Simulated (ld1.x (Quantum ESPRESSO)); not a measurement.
Pseudopotential generation for Pt

System: platinum (Pt, Z = 78), core [Kr] 4d10 4f14 5s2, reference valence 5p6 5d8.5 6s0 6p0 (an ion of charge +1.5), valence charge 16.
Method: ultrasoft potential, PBE, scalar-relativistic, made with ld1.x (Quantum ESPRESSO) 7.5.

Outcome:

- outcome: ended with an error
- hardware: 1 CPU thread, shared host
- wall time: 1.2 s

What went wrong:

The generator stopped with the message “run_pseudo: Errors in PS-KS equation”. In words: the pseudo-atom solver did not find the valence states with the expected number of nodes, which is the usual sign of a ghost state.

Input:
```
 &input
   title='Pt', zed=78., rel=1, dft='PBE', iswitch=3,
   config='[Xe] 4f14 5d8.5 6s0 6p0',
   nld=3, rlderiv=2.80, eminld=-7.0, emaxld=5.0, deld=0.02
 /
 &inputp
   pseudotype=3, tm=.true., lloc=-2, rcloc=1.72,
   nlcc=.true., new_core_ps=.true., rcore=1.90,
   file_pseudopw='Pt.UPF', file_wfcaegen='ae.wfc', file_wfcncgen='nc.wfc', file_beta='beta', file_chi='chi', file_wfcusgen='us.wfc'
 /
6
6S  1  0   0.00   0.00  1.78  2.32  0.0
6S  1  0   0.00   1.85  1.78  2.32  0.0
5P  2  1   6.00   0.00  2.08  2.32  0.0
6P  3  1   0.00   0.00  2.08  2.32  0.0
5D  3  2   8.50   0.00  1.96  2.56  0.0
5D  3  2   0.00   1.05  1.96  2.56  0.0
 &test
   configts(1)='5p6 5d8.5 6s0 6p0'
 /
```

Run as:
```bash
ld1.x < Pt.in > Pt.out
```

Log:
```
     Program LD1 v.7.5
     --------------------------- All-electron run ----------------------------

     Pt
     scalar relativistic calculation

     atomic number is 78.00
     dft =PBE   lsd =0 sic =0 latt =0  beta=0.20 tr2=1.0E-14
     Exchange-correlation= PBE
                           (   1   4   3   4   0   0   0)
     mesh =1277 r(mesh) =  98.81913 a.u. xmin = -7.00 dx = 0.01250
     1 Ry =  13.60569312 eV, c = 137.03599908

     n l     nl                  e(Ry)          e(Ha)          e(eV)
     1 0     1S 1( 2.00)     -5766.2385     -2883.1193    -78453.6721
     2 0     2S 1( 2.00)     -1013.8263      -506.9131    -13793.8091
     2 1     2P 1( 6.00)      -878.6332      -439.3166    -11954.4142
     3 0     3S 1( 2.00)      -238.9487      -119.4744     -3251.0632
     3 1     3P 1( 6.00)      -199.5865       -99.7933     -2715.5127
     4 0     4S 1( 2.00)       -52.1767       -26.0884      -709.9003
     4 1     4P 1( 6.00)       -39.2710       -19.6355      -534.3096
     3 2     3D 1(10.00)      -156.9439       -78.4720     -2135.3311
     5 0     5S 1( 2.00)        -8.5398        -4.2699      -116.1905
     5 1     5P 1( 6.00)        -5.1719        -2.5859       -70.3669
     4 2     4D 1(10.00)       -23.6082       -11.8041      -321.2059
     4 3     4F 1(14.00)        -6.2069        -3.1034       -84.4489
     5 2     5D 1( 8.50)        -1.4631        -0.7316       -19.9070
     6 0     6S 1( 0.00)        -1.2768        -0.6384       -17.3717
     6 1     6P 1( 0.00)        -0.7605        -0.3802       -10.3471

     final scf error:  7.4E-15 reached in  22 iterations

     Etot =  -36825.737653 Ry,  -18412.868827 Ha, -501039.685537 eV

     Ekin =   41082.047910 Ry,   20541.023955 Ha,  558949.736722 eV
     Encl =  -91444.081316 Ry,  -45722.040658 Ha,-1244160.108297 eV
     Eh   =   14243.874678 Ry,    7121.937339 Ha,  193797.787756 eV
     Exc  =    -707.578925 Ry,    -353.789463 Ha,   -9627.101718 eV

     normalization and overlap integrals

     s(1S/1S) =  1.000000  <r> =   0.0171  <r2> =    0.0004  r(max) =   0.0106
     s(2S/2S) =  1.000000  <r> =   0.0723  <r2> =    0.0062  r(max) =   0.0612
     s(2P/2P) =  1.000000  <r> =   0.0652  <r2> =    0.0052  r(max) =   0.0507
     s(3S/3S) =  1.000000  <r> =   0.1871  <r2> =    0.0400  r(max) =   0.1726
     s(3P/3P) =  1.000000  <r> =   0.1882  <r2> =    0.0411  r(max) =   0.1726
     s(4S/4S) =  1.000000  <r> =   0.4150  <r2> =    0.1944  r(max) =   0.3890
     s(4P/4P) =  1.000000  <r> =   0.4419  <r2> =    0.2219  r(max) =   0.4089
     s(3D/3D) =  1.000000  <r> =   0.1704  <r2> =    0.0340  r(max) =   0.1396
     s(5S/5S) =  1.000000  <r> =   0.9523  <r2> =    1.0179  r(max) =   0.8657
     s(5P/5P) =  1.000000  <r> =   1.1028  <r2> =    1.3763  r(max) =   0.9810
     s(4D/4D) =  1.000000  <r> =   0.4682  <r2> =    0.2534  r(max) =   0.4193
     s(4F/4F) =  1.000000  <r> =   0.5161  <r2> =    0.3247  r(max) =   0.3842
     s(5D/5D) =  1.000000  <r> =   1.5981  <r2> =    3.0169  r(max) =   1.2596
     s(6S/6S) =  1.000000  <r> =   2.5914  <r2> =    7.5700  r(max) =   2.2385
     s(6P/6P) =  1.000000  <r> =   3.3974  <r2> =   13.0428  r(max) =   2.9104

     ------------------------ End of All-electron run ------------------------

     --------------------- Generating US pseudopotential ---------------------

      Generating local potential from pseudized AE potential:
      Matching radius rcloc =   1.7200
      Enforcing V''(0)=0 (lloc=-2)

      Local pseudo, rcloc= 1.722 Estimated cut-off energy=    10.90 Ry

      Computing core charge for nlcc:

       r > 1.90 : true rho core
      Core charge pseudized with two Bessel functions
      Integrated core pseudo-charge :   1.46

      Wfc   6S  rcut= 1.765  Using Troullier-Martins method
      Wfc-us  6S rcutus= 2.324  Estimated cut-off energy=     8.35 Ry

      Wfc   6S  rcut= 1.765  Using Troullier-Martins method
      Wfc-us  6S rcutus= 2.324  Estimated cut-off energy=    14.49 Ry

      Wfc   5P  rcut= 2.103  Using Troullier-Martins method
      Wfc-us  5P rcutus= 2.324  Estimated cut-off energy=    16.75 Ry

      Wfc   6P  rcut= 2.103  Using Troullier-Martins method
      Wfc-us  6P rcutus= 2.324  Estimated cut-off energy=    13.02 Ry

      Wfc   5D  rcut= 1.951  Using Troullier-Martins method
      Wfc-us  5D rcutus= 2.568  Estimated cut-off energy=    18.19 Ry

      Wfc   5D  rcut= 1.951  Using Troullier-Martins method
      Wfc-us  5D rcutus= 2.568  Estimated cut-off energy=    15.83 Ry

     ------------------- End of pseudopotential generation -------------------

     --------------------------- All-electron run ----------------------------

     Pt
     scalar relativistic calculation

     atomic number is 78.00
     dft =PBE   lsd =0 sic =0 latt =0  beta=0.20 tr2=1.0E-14
     Exchange-correlation= PBE
                           (   1   4   3   4   0   0   0)
     mesh =1277 r(mesh) =  98.81913 a.u. xmin = -7.00 dx = 0.01250
     1 Ry =  13.60569312 eV, c = 137.03599908

     n l     nl                  e(Ry)          e(Ha)          e(eV)
     1 0     1S 1( 2.00)     -5766.2385     -2883.1193    -78453.6721
     2 0     2S 1( 2.00)     -1013.8263      -506.9131    -13793.8091
     2 1     2P 1( 6.00)      -878.6332      -439.3166    -11954.4142
     3 0     3S 1( 2.00)      -238.9487      -119.4744     -3251.0632
     3 1     3P 1( 6.00)      -199.5865       -99.7933     -2715.5127
     4 0     4S 1( 2.00)       -52.1767       -26.0884      -709.9003
     4 1     4P 1( 6.00)       -39.2710       -19.6355      -534.3096
     3 2     3D 1(10.00)      -156.9439       -78.4720     -2135.3311
     5 0     5S 1( 2.00)        -8.5398        -4.2699      -116.1905
     5 1     5P 1( 6.00)        -5.1719        -2.5859       -70.3669
     4 2     4D 1(10.00)       -23.6082       -11.8041      -321.2059
     4 3     4F 1(14.00)        -6.2069        -3.1034       -84.4489
     5 2     5D 1( 8.50)        -1.4631        -0.7316       -19.9070
     6 0     6S 1( 0.00)        -1.2768        -0.6384       -17.3717
     6 1     6P 1( 0.00)        -0.7605        -0.3802       -10.3471

     final scf error:  7.4E-15 reached in  22 iterations

     Etot =  -36825.737653 Ry,  -18412.868827 Ha, -501039.685537 eV

     Ekin =   41082.047910 Ry,   20541.023955 Ha,  558949.736722 eV
     Encl =  -91444.081316 Ry,  -45722.040658 Ha,-1244160.108297 eV
     Eh   =   14243.874678 Ry,    7121.937339 Ha,  193797.787756 eV
     Exc  =    -707.578925 Ry,    -353.789463 Ha,   -9627.101718 eV

     normalization and overlap integrals

     s(1S/1S) =  1.000000  <r> =   0.0171  <r2> =    0.0004  r(max) =   0.0106
     s(2S/2S) =  1.000000  <r> =   0.0723  <r2> =    0.0062  r(max) =   0.0612
     s(2P/2P) =  1.000000  <r> =   0.0652  <r2> =    0.0052  r(max) =   0.0507
     s(3S/3S) =  1.000000  <r> =   0.1871  <r2> =    0.0400  r(max) =   0.1726
     s(3P/3P) =  1.000000  <r> =   0.1882  <r2> =    0.0411  r(max) =   0.1726
     s(4S/4S) =  1.000000  <r> =   0.4150  <r2> =    0.1944  r(max) =   0.3890
     s(4P/4P) =  1.000000  <r> =   0.4419  <r2> =    0.2219  r(max) =   0.4089
     s(3D/3D) =  1.000000  <r> =   0.1704  <r2> =    0.0340  r(max) =   0.1396
     s(5S/5S) =  1.000000  <r> =   0.9523  <r2> =    1.0179  r(max) =   0.8657
     s(5P/5P) =  1.000000  <r> =   1.1028  <r2> =    1.3763  r(max) =   0.9810
     s(4D/4D) =  1.000000  <r> =   0.4682  <r2> =    0.2534  r(max) =   0.4193
     s(4F/4F) =  1.000000  <r> =   0.5161  <r2> =    0.3247  r(max) =   0.3842
     s(5D/5D) =  1.000000  <r> =   1.5981  <r2> =    3.0169  r(max) =   1.2596
     s(6S/6S) =  1.000000  <r> =   2.5914  <r2> =    7.5700  r(max) =   2.2385
     s(6P/6P) =  1.000000  <r> =   3.3974  <r2> =   13.0428  r(max) =   2.9104

     ------------------------ End of All-electron run ------------------------

     Computing logarithmic derivative in   2.78587

       Warning: n=2, l=1 expected 0 nodes, found 2
       Setting wfc to zero for this iteration
       (This warning will only be printed once per wavefunction)

       Zero norm: self consistency problem; state:  1 (l=  1, j=0.0)

       Warning: n=3, l=2 expected 0 nodes, found 1
       Setting wfc to zero for this iteration
       (This warning will only be printed once per wavefunction)

       Zero norm: self consistency problem; state:  1 (l=  1, j=0.0)
       Zero norm: self consistency problem; state:  2 (l=  2, j=0.0)
       Zero norm: self consistency problem; state:  1 (l=  1, j=0.0)
       Zero norm: self consistency problem; state:  2 (l=  2, j=0.0)
       Zero norm: self consistency problem; state:  1 (l=  1, j=0.0)
       Zero norm: self consistency problem; state:  2 (l=  2, j=0.0)
       Zero norm: self consistency problem; state:  1 (l=  1, j=0.0)
       Zero norm: self consistency problem; state:  2 (l=  2, j=0.0)
       Zero norm: self consistency problem; state:  1 (l=  1, j=0.0)
       Zero norm: self consistency problem; state:  2 (l=  2, j=0.0)
       Zero norm: self consistency problem; state:  1 (l=  1, j=0.0)
       Zero norm: self consistency problem; state:  2 (l=  2, j=0.0)
       Zero norm: self consistency problem; state:  1 (l=  1, j=0.0)
       Zero norm: self consistency problem; state:  2 (l=  2, j=0.0)
       Zero norm: self consistency problem; state:  1 (l=  1, j=0.0)
       Zero norm: self consistency problem; state:  2 (l=  2, j=0.0)
       Zero norm: self consistency problem; state:  1 (l=  1, j=0.0)
       Zero norm: self consistency problem; state:  2 (l=  2, j=0.0)
       Zero norm: self consistency problem; state:  1 (l=  1, j=0.0)
       Zero norm: self consistency problem; state:  2 (l=  2, j=0.0)
       Zero norm: self consistency problem; state:  1 (l=  1, j=0.0)
       Zero norm: self consistency problem; state:  2 (l=  2, j=0.0)
       Zero norm: self consistency problem; state:  1 (l=  1, j=0.0)
       Zero norm: self consistency problem; state:  2 (l=  2, j=0.0)
       Zero norm: self consistency problem; state:  1 (l=  1, j=0.0)
       Zero norm: self consistency problem; state:  2 (l=  2, j=0.0)
       Zero norm: self consistency problem; state:  1 (l=  1, j=0.0)
       Zero norm: self consistency problem; state:  2 (l=  2, j=0.0)
       Zero norm: self consistency problem; state:  1 (l=  1, j=0.0)
       Zero norm: self consistency problem; state:  2 (l=  2, j=0.0)
       Zero norm: self consistency problem; state:  1 (l=  1, j=0.0)
       Zero norm: self consistency problem; state:  2 (l=  2, j=0.0)
       Zero norm: self consistency problem; state:  1 (l=  1, j=0.0)
       Zero norm: self consistency problem; state:  2 (l=  2, j=0.0)
       Zero norm: self consistency problem; state:  1 (l=  1, j=0.0)
       Zero norm: self consistency problem; state:  2 (l=  2, j=0.0)
       Zero norm: self consistency problem; state:  1 (l=  1, j=0.0)
       Zero norm: self consistency problem; state:  2 (l=  2, j=0.0)
       Zero norm: self consistency problem; state:  1 (l=  1, j=0.0)
       Zero norm: self consistency problem; state:  2 (l=  2, j=0.0)
       Zero norm: self consistency problem; state:  1 (l=  1, j=0.0)
       Zero norm: self consistency problem; state:  2 (l=  2, j=0.0)

 %%%%%%%%%%%%%%%%%%%%%%%%%%%%%%%%%%%%%%%%%%%%%%%%%%%%%%%%%%%%%%%%%%%%%%%%%%%%%%
     Error in routine run_pseudo (1):
     Errors in PS-KS equation
 %%%%%%%%%%%%%%%%%%%%%%%%%%%%%%%%%%%%%%%%%%%%%%%%%%%%%%%%%%%%%%%%%%%%%%%%%%%%%%

     stopping ...
```

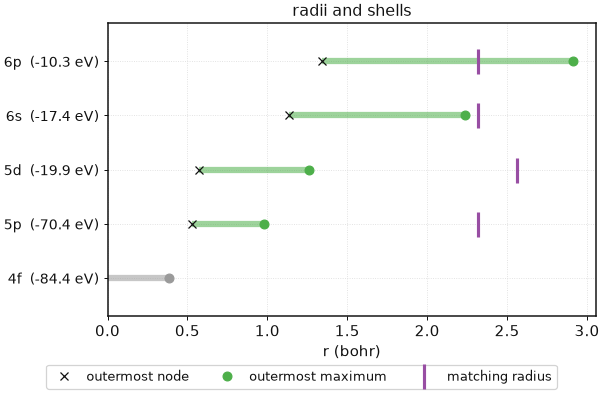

**Figure 1.** Outer shells of the all-electron reference atom: each bar runs from the outermost node (or the nucleus) to the outermost maximum of u(r); the tick is the radius chosen for the pseudo-wave. Shells without a tick have no pseudo-wave of their own. Levels, nodes and maxima are from ld1.x, scalar-relativistic.

- Radii against the shells: 5p: 2.32 bohr, outside the maximum; 5d: 2.56 bohr, outside the maximum; 6s: 2.32 bohr, outside the maximum; 6p: 2.32 bohr, between node and maximum.
